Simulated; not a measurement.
Run report: AuSe$_{2}$O$_{5}$, density-of-states calculation (part 1 of 2)

- system: AuSe$_{2}$O$_{5}$ (P1, 16 atoms in the cell)
- method: DFT with r2SCAN, PAW plane waves, no spin polarisation

The structure is a generated one, with these elements put on the sites of a known structure type; it need not be a known phase. Figures and captions count atoms from 1; the log counts them from 0 in places.

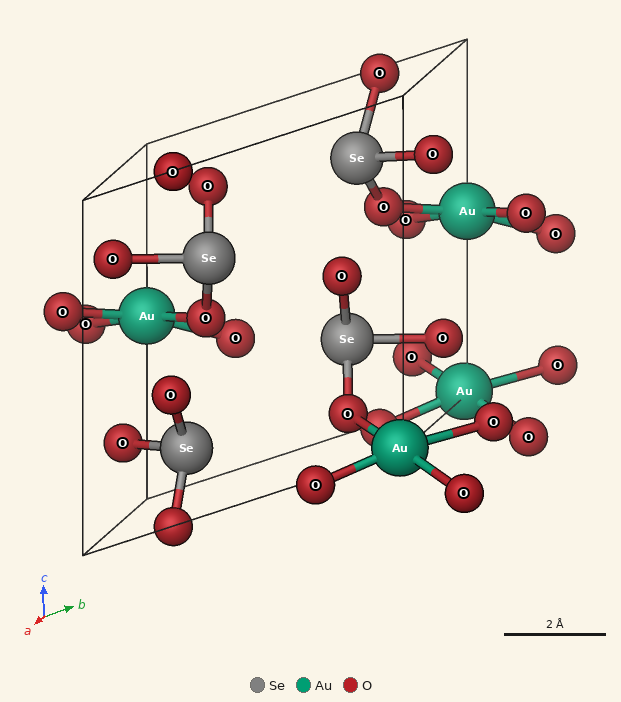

The structure (ball-and-stick view of the cell of the calculation, seen slightly off an axis; bonded neighbours outside the cell are drawn too). Near neighbours in the crystal (not all of them lie inside the picture): Se has 3 O at 1.64 to 1.97 Å; Au has 4 O at 1.81 to 2.24 Å; O has 1 Au at 1.81 to 2.24 Å and 1 Se at 1.64 to 1.97 Å; O has 2 Se at 1.77 to 1.93 Å.

## Key numbers

```csv
quantity,value
outcome,converged
space group (tolerance 0.01 Å),P1 (1)
electrons treated,162
free energy,−53903.7415 eV
Fermi energy,8.359 eV
pressure,2.67 GPa
largest force (length of the vector),7.698 eV/Å
hardware,"1 thread of AMD EPYC (Zen 3), 128 GiB of memory available, shared host"
wall time,6.1 min
peak memory,1.2 GiB
```

Spin–orbit coupling is left out, which matters for Au.

## Input file
```yaml
crystal:
  lattice:
    - [0.06202073, 5.65578042, 0.01661299]
    - [6.16388308, -2.75973743, 0.03041784]
    - [2.20424518, 0.00422083, -6.86299239]
  atoms:
    - { symbol: Se, position: [0.437068, 0.713286, 0.308943] }
    - { symbol: Se, position: [0.73511, 0.270646, 0.180618] }
    - { symbol: Se, position: [0.573086, 0.308252, 0.678659] }
    - { symbol: Se, position: [0.290983, 0.713974, 0.795655] }
    - { symbol: Au, position: [0.026006, 0.004291, 0.51841] }
    - { symbol: Au, position: [6.8e-05, 0.990022, 0.011276] }
    - { symbol: O, position: [0.636271, 0.73664, 0.511615] }
    - { symbol: O, position: [0.873972, 0.25726, 0.985599] }
    - { symbol: O, position: [0.330492, 0.250352, 0.488554] }
    - { symbol: O, position: [0.07404, 0.741603, 0.991998] }
    - { symbol: O, position: [0.450492, 0.015764, 0.22475] }
    - { symbol: O, position: [0.55616, 0.005873, 0.762049] }
    - { symbol: O, position: [0.640082, 0.756498, 0.119495] }
    - { symbol: O, position: [0.925981, 0.261652, 0.363081] }
    - { symbol: O, position: [0.363655, 0.263999, 0.860186] }
    - { symbol: O, position: [0.090784, 0.756675, 0.613841] }
kpoints:
  mp_grid: { grid: [4, 3, 3], shift: [0.0, 0.5, 0.0] }
magnetization:
  spin_polarized: false
scf:
  occupations: { method: fermi_dirac }
  lower_state_search: "off"
  max_iter: 200
hamiltonian:
  pseudopotentials: { kind: paw }
  xc: r2scan
basis:
  ecutwfc: 500
  fft_grid_basis: typed
output:
  forces: true
  stress: true
  eigenvalues: true
  bader: true
  populations: true
  elf: true
  write_potential: true
  volumetric_format: npy
  dos:
    e_range: [-12, 8]
    de: 0.05
    projected: { site_lists: { Au: [Au], O: [O], Se: [Se] } }
  write_density: true
checkpoint:
  read: saved_state
```

Command:
```bash
dft run input.yaml --threads 1 --pin off --max-ram 2560MiB --backend cpu --events-out ev --progress --plain --runs-dir out
```

## What the program printed
```
Engine: dft, x86_64-unknown-linux-gnu
Pseudopotentials: kind: paw
Pseudopotential: Se, paw, valence charge 16, recommended cutoff 500 eV (meta_gga), Se.paw
Pseudopotential: Au, paw, valence charge 19, recommended cutoff 500 eV (meta_gga), Au.paw
Pseudopotential: O, paw, valence charge 6, recommended cutoff 500 eV (meta_gga), O.paw
Functional definition: r2SCAN
  parameter k0 = 0.174
  parameter k1 = 0.065
  parameter a1 = 4.9479
  exchange = r2scan_x(k0 = k0, k1 = k1, a1 = a1)
  correlation = r2scan_c
Crystal: 16 atoms, lattice volume = 240.910 Å³
Basis set: ecut = 500 eV, 6133 PW (Γ), exchange–correlation on 180×200×216 points (64 copies of the dense FFT grid, shifted against one another)
Bands: 98, of which v1, the nominal top of the filled ones, is band 81 counted from 1 (80 counted from 0)
Symmetry: 1 space group operations
Space group: P1 (ITA 1), of the structure as read, at distance tolerance 6.2e-5 Å
k-points: 19 of 36 (time reversal used)
Non-local potential: Se, projectors of the file, l = 0: 2, l = 1: 2, l = 2: 3, l = 3: 1
Non-local potential: Au, projectors of the file, l = 0: 3, l = 1: 2, l = 2: 2, l = 3: 1
Non-local potential: O, projectors of the file, l = 0: 2, l = 1: 2, l = 2: 1
PAW form: soft (Blöchl's): semilocal exchange-correlation on the pseudo side does not see the compensation charge
PAW frozen core: Se, regenerated for the run's functional (the file was generated under x = pbe(κ = 0.804, μ = 0.2195149727645171), c = pbe(β = 0.06672455060314922))
PAW frozen core: Au, regenerated for the run's functional (the file was generated under x = pbe(κ = 0.804, μ = 0.2195149727645171), c = pbe(β = 0.06672455060314922))
PAW frozen core: O, regenerated for the run's functional (the file was generated under x = pbe(κ = 0.804, μ = 0.2195149727645171), c = pbe(β = 0.06672455060314922))
PAW one-centre angular grid: Se, 590 points (default); XC on 160 Gauss nodes
PAW one-centre angular grid: Au, 590 points (default); XC on 160 Gauss nodes
PAW one-centre angular grid: O, 302 points (default); XC on 160 Gauss nodes
Initial density: read from a saved state, or passed on in memory by an earlier SCF of this step, an earlier step, the calling program or the single point that the run made first
Initial wavefunctions: pseudopotential atomic-orbital guess
Functional: x = r2scan, c = r2scan; τ floored in thin density (d = 2e-4 eV/Å³)
iter 1 solved again at ethr=1.69e-6 eV; its pass at ethr=3.10e-3 eV (dr2=2.73e-3 eV) is discarded
SCF iter   1: F=-53903.739629 eV  HF=-53903.697773 eV  |F-HF|=4.19e-2  |Δ(HF+E_count)|=         —  Δρ=2.31e-3  dr2=2.18e-3  dr2_τ=2.48e-3  ethr=1.69e-6  ⟨swp⟩=3.0  Hψ=10844  notcnv=0
preconditioner: auto → LDOS  [metal: Δε(μ)=0.149 eV  Ē_g=12.756 eV  σ=0.100 eV  W_gap=0.35  n_scr=70 (ndim 8)  ℏωp=24.6 eV  f_vac=0.140  D(μ)=3.28/eV (n_scr^D=14)  β→1.0]
SCF iter   2: F=-53903.740980 eV  HF=-53903.741601 eV  |F-HF|=6.21e-4  |Δ(HF+E_count)|=   4.38e-2  Δρ=5.48e-4  dr2=7.76e-4  dr2_τ=1.10e-4  ethr=1.35e-6  ⟨swp⟩=2.1  Hψ=3782  notcnv=0
SCF iter   3: F=-53903.741397 eV  HF=-53903.741486 eV  |F-HF|=8.90e-5  |Δ(HF+E_count)|=   1.15e-4  Δρ=2.42e-4  dr2=1.28e-4  dr2_τ=1.88e-5  ethr=4.79e-7  ⟨swp⟩=2.0  Hψ=2831  notcnv=0
SCF iter   4: F=-53903.741471 eV  HF=-53903.741480 eV  |F-HF|=8.33e-6  |Δ(HF+E_count)|=   5.98e-6  Δρ=7.42e-5  dr2=1.19e-5  dr2_τ=1.29e-6  ethr=7.89e-8  ⟨swp⟩=2.0  Hψ=2625  notcnv=0
SCF iter   5: F=-53903.741481 eV  HF=-53903.741483 eV  |F-HF|=2.59e-6  |Δ(HF+E_count)|=   3.52e-6  Δρ=3.59e-5  dr2=3.18e-6  dr2_τ=2.63e-7  ethr=7.36e-9  ⟨swp⟩=2.0  Hψ=2560  notcnv=0
SCF iter   6: F=-53903.741482 eV  HF=-53903.741483 eV  |F-HF|=5.44e-7  |Δ(HF+E_count)|=   4.68e-7  Δρ=1.65e-5  dr2=6.63e-7  dr2_τ=5.02e-8  ethr=1.96e-9  ⟨swp⟩=2.0  Hψ=2230  notcnv=0
SCF iter   7: F=-53903.741483 eV  HF=-53903.741483 eV  |F-HF|=3.03e-8  |Δ(HF+E_count)|=   1.24e-7  Δρ=4.87e-6  dr2=5.31e-8  dr2_τ=5.25e-9  ethr=6.17e-11  ⟨swp⟩=7.5  Hψ=12704  notcnv=0
SCF 1 converged in 7 iterations: F = -53903.741483 eV  dr2 = 5.31e-8
  greatest PAW one-centre occupation: 1.003 electrons in one spin orbital (limit 2), on the Au atom at site 4 (counted from 0), in its partial waves of l = 0
```

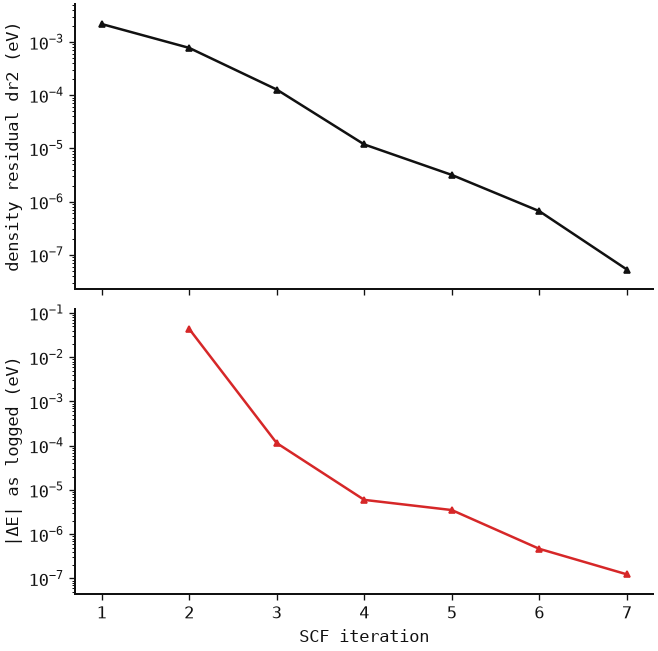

Convergence of the self-consistent field: density residual dr2 and size of the energy change against the SCF iteration. The residual falls at every step.

```
SCF converged after 7 iterations
Free energy (F): -53903.741483 eV
Harris-Foulkes:  -53903.741483 eV  (|F-HF|=3.03e-8)
Internal energy: -53903.625756 eV  (E = F + TS)
E sigma→0 (E₀):  -53903.683619 eV
Entropy (-TS):   -0.115727 eV (-7.233 meV/atom)
Fermi energy:    8.359414 eV
--- Per-component energies (eV) ---
  E_band       = -2854.788423
  E_kinetic    = 3418.585078
  E_local      = -20461.315924  (includes V_loc(G=0)·N_el)
  E_nonlocal   = -1721.361182
  E_hartree    = 9086.513349
  E_xc         = -1545.508082
  E_vxc        = -2075.164540  (∫ρ·V_xc dr)
  E_paw        = -28778.047553  (= ΣΔE_a)
  E_vpaw       = -321.965646  (= ΣTr[D̂ρ^β])
  E_aug_tail   = 0.010681  (compensation charges beyond the density's cutoff)
  E_vtau       = 133.408521  (kinetic-family band-sum trace: ∫τ·v_τ [+ j·A + Jᵃ·Aᵃ] dr)
  E_ewald      = -13894.770985
  E_core_change = -7.731138  (= ΣΔE_core)
  E_smearing   = -0.115727  (= −TS)
  E_closure    = -0.000000  (closes the sum)
  Σ components = -53903.741483   (vs F -53903.741483, Δ=0.00e0)
--- Forces (eV/Å), atoms counted from 1 ---
  atom   1  Se     1.57926849     0.70483497    -0.76045558
  atom   2  Se     1.68760431    -1.59953331    -0.26918626
  atom   3  Se    -2.54078654    -1.41546753     0.52884145
  atom   4  Se     3.07260606    -2.54215409    -1.11632078
  atom   5  Au    -0.66150578    -7.28913050     2.38602638
  atom   6  Au     2.38328804    -0.42263511     1.08658602
  atom   7  O     -0.32975545    -0.78366053     1.37263152
  atom   8  O     -0.16087653     1.31442692     0.62775928
  atom   9  O      4.95775111     4.74205510    -0.50552008
  atom  10  O     -2.78245006     3.52434916     1.25735595
  atom  11  O     -1.09066053     0.50338289    -1.19374238
  atom  12  O     -1.09246576    -0.34655653     0.52187528
  atom  13  O     -1.65024165    -1.22537426    -1.16779652
  atom  14  O     -0.59928484    -0.29780334    -0.07588721
  atom  15  O      1.05607243     0.31018771     0.01246416
  atom  16  O     -3.82854071     4.82303592    -2.70464488
  max |Σ_I F_I| component: 4.25e-5 eV/Å
--- Stress (GPa, compression-positive) ---
        4.579421      -2.672155       3.005634
       -2.672154       4.818495       2.081900
        3.005632       2.081901      -1.402378
  P = ⅓ Tr σ = 2.6652 GPa (26.652 kbar)
--- Band table (eV; the first three rows and the last of 19) ---
  k-point 0: bands = ["-100.8750", "-99.4683", "-52.1154", "-51.8887", "-51.2344", "-50.5435", "-50.4767", "-50.0772", "-44.1859", "-44.1816", "-44.1731", "-44.1712", "-44.1681", "-44.1525", "-44.1004", "-44.0831", "-44.0731", "-44.0636", "-44.0411", "-44.0401", "-44.0232", "-44.0155", "-43.9926", "-43.8777", "-43.8637", "-43.7294", "-43.7141", "-43.6625", "-15.7070", "-14.9733", "-14.7590", "-14.5535", "-13.2111", "-13.1401", "-12.8408", "-12.6964", "-12.3906", "-11.6997", "-6.7712", "-6.1991", "-5.4011", "-4.5410", "-1.5784", "-1.1300", "-0.7657", "-0.4224", "-0.2531", "0.1444", "0.5402", "0.7648", "1.0636", "1.2294", "1.5438", "1.6748", "1.8596", "2.0083", "2.3213", "2.5593", "2.8044", "2.9836", "3.1598", "3.2970", "3.4930", "3.7277", "3.8144", "3.9090", "3.9776", "4.2265", "4.3921", "4.5898", "4.6835", "4.8049", "4.9240", "5.1548", "5.3000", "5.3786", "5.7289", "5.9561", "6.0650", "6.3851", "8.2373", "8.4558", "9.0295", "9.7559", "9.8456", "10.3602", "11.0877", "11.3494", "11.5696", "12.0453", "12.2137", "12.5428", "12.6871", "13.0374", "13.7007", "13.9386", "15.5288", "15.8373"]
```
